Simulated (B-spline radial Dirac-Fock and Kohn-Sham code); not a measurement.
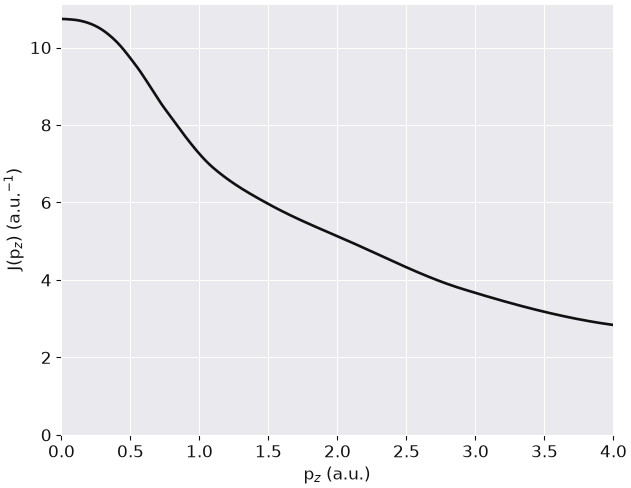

The total Compton profile J(pz). Species: the ion Rn⁺ ([Xe] 4f14 5d10 6s1 6p6), which is not the ground configuration. Method: the impulse approximation on the Dirac–Fock momentum density (average of configuration) (computed with a B-spline radial atomic code).

What is the area under the whole profile, from −∞ to ∞?

Answer. 85, the number of electrons.
